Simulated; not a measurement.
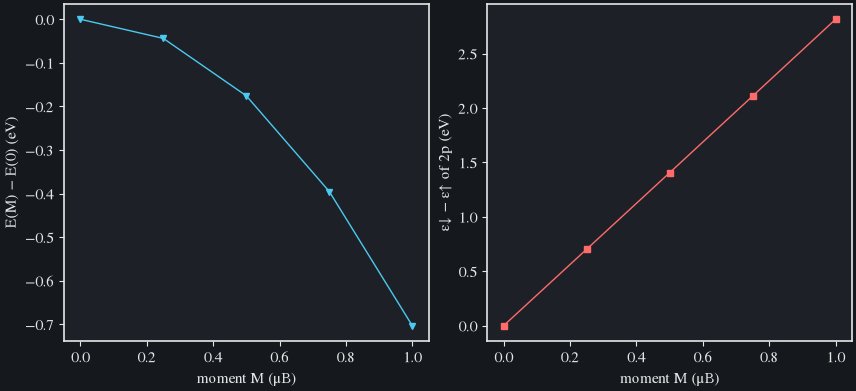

For Mg³⁺ in [He] 2s2 2p5, the spin moment of the 2p shell is fixed at a series of values. All numbers are computed, not measured: scalar-relativistic Kohn-Sham, PBE, spin-polarised, spherical densities, point nucleus (the in-house radial solver). The plot shows the energy and the exchange splitting.

What is the spin-polarisation energy, and which exchange integral follows?

The energy falls with the moment, to −0.703 eV at M = 1 μB, the largest moment run; with one electron or hole in the shell the exact energy would hardly depend on M, so most of the fall is the functional's fractional-spin error. A fit E = −I M²/4 gives an exchange integral I of about 2.8 eV, and the exchange splitting grows nearly in proportion to M, to 2.82 eV (2.8 eV per μB).

Time and hardware: 5 timed runs behind this took 0.06 s of wall time each, on one thread (processor not recorded).
